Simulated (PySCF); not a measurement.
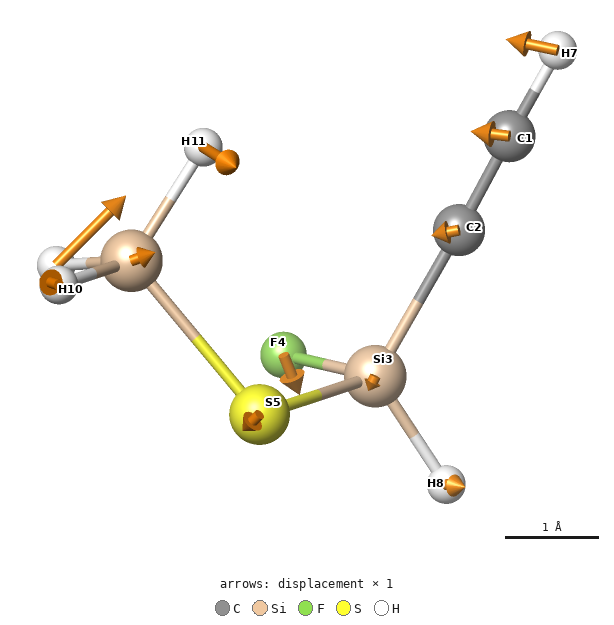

This is a relaxation of C2H5FSSi2. The starting structure is drawn; orange arrows show the displacements, at their true length. The two geometries are superimposed by the best rigid fit.

The picture is a ball-and-stick view, seen at a tilt.

The start comes from GFN2-xTB. Its atoms were then displaced at random by about 0.01 Å.

Theory: PySCF, PBE0-D3(BJ)/def2-SVP geometry optimisation, gas phase. 

> Which element moves most?

Hydrogen: up to 1.07 Å, against 0.51 Å for fluorine.

> What happened in the run?

After 10 geometry steps the energy has fallen by 26.0 kJ/mol. The largest move after the best rigid fit is that of an H atom, 1.07 Å. Largest moves by element: H 1.07 Å, F 0.51 Å, C 0.44 Å, S 0.31 Å, Si 0.29 Å. Near-neighbour distances that change, for instance: H–Si 1.418 → 1.479 Å, C–C 1.173 → 1.217 Å, H–Si 1.448 → 1.490 Å, S–Si 2.161 → 2.122 Å. Among the angles between lasting bonds that change: C–Si–H 117.7° → 112.6°, H–Si–H 114.1° → 109.9°, F–Si–S 106.8° → 111.0°. Groups turn about S–Si by about 30°, S–Si by about 20°. Cost: 66 s on 1 thread of Arm Neoverse V2, on a shared host.
